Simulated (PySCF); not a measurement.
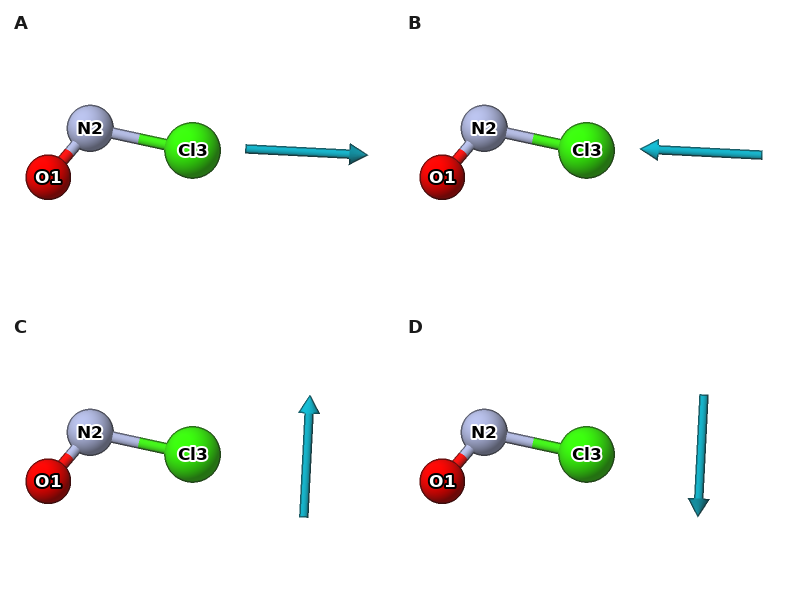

The same molecule four times, each with an arrow. The computed structure is the end point of a GFN2-xTB optimisation. No frequency run is at hand to confirm it as a minimum. Properties computed with ωB97X-D/def2-SVPD, gas phase (PySCF 2.14.0).

Which arrow points along the dipole moment, from the negative to the positive end?

B. The dipole moment is 0.45 D; it points from the side of Cl3 to the side of O1 (the outermost atoms at the two ends).

The TDDFT wB97X-D/def2-SVPD run behind this (3 atoms in its input) took 2.2 s (wall time) on one thread (processor not recorded).
